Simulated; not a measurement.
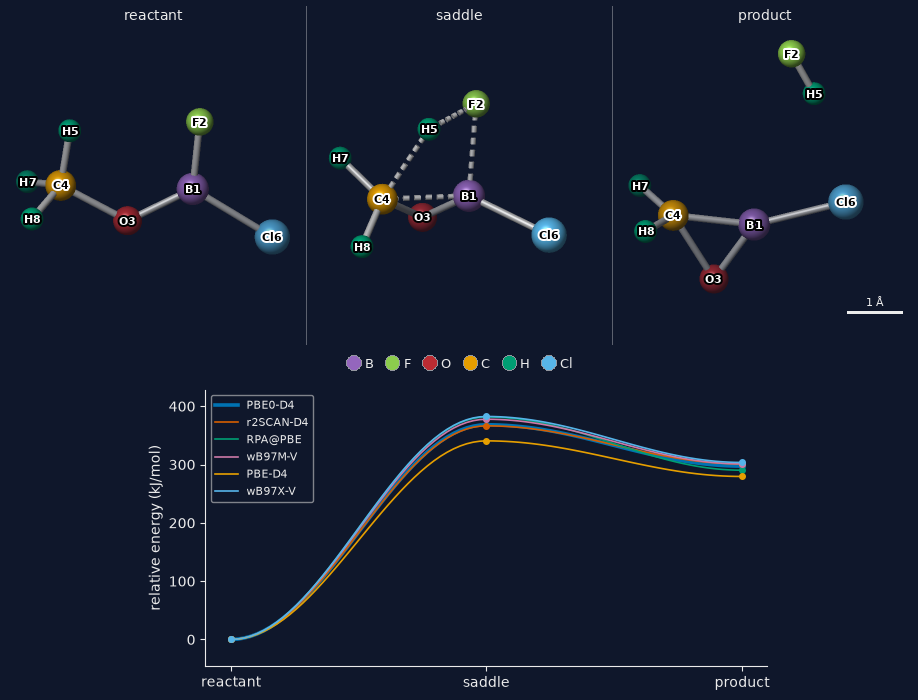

A reaction step of CH₃BClFO, with its energy diagram. Style: ball-and-stick. Shown face on. Dashed sticks mark bonds that form or break.

Stationary points at PBE0-D4/def2-TZVP, single-point energies with PBE0-D4, r2SCAN-D4, RPA@PBE, wB97M-V, PBE-D4, wB97X-V (def2-TZVPP where no basis is named). The energies are electronic, without zero-point or thermal terms, and both ends are the minima reached downhill from the saddle, with any fragments still in contact.

What happens, and what does it cost?

Counted by bonded pieces, the reactant holds CH₃BClFO and the product holds CH₂BClO + HF. From the reactant over the saddle to the product, bonds form: B1–C4 (2.42 → 1.60 → 1.50 Å), F2–H5 (2.38 → 1.09 → 0.93 Å). Bonds break: B1–F2 (1.33 → 1.69 → 3.55 Å), C4–H5 (1.09 → 1.58 → 3.54 Å). The saddle has one imaginary mode, 1016i cm⁻¹. With PBE0-D4 the barrier is 368.3 kJ/mol from the reactant and 70.9 kJ/mol from the product, and the product lies 297.3 kJ/mol above the reactant. By Pauling bond orders of the changing bonds the saddle lies closer to the product, the higher end, as Hammond's postulate suggests.

| level | barrier from the reactant (kJ/mol) | barrier from the product (kJ/mol) | the product less the reactant (kJ/mol) |
| --- | --- | --- | --- |
| PBE0-D4 | 368.3 | 70.9 | 297.3 |
| r2SCAN-D4 | 366.4 | 65.3 | 301.1 |
| RPA@PBE | 381.6 | 91.3 | 290.3 |
| wB97M-V | 377.7 | 76.6 | 301.2 |
| PBE-D4 | 340.6 | 61.1 | 279.6 |
| wB97X-V | 382.5 | 78.9 | 303.6 |

Run times: 21 timed runs behind this (inputs of 8 atoms) took 1 to 62 s of wall time each (median 2.6 s), on 4 threads (processor not recorded). Of these: PBE-D4/def2-TZVPP (3 runs), 1 to 1.1 s each; r2SCAN-D4/def2-TZVPP (3 runs), 2.1 to 2.3 s each; wB97X-V/def2-TZVPP (3 runs), 3.7 to 4.1 s each; PBE0-D4/def2-TZVP vibrational analysis (3 runs), 58 to 62 s each. Each time covers all that its run computed. The program was a development build.
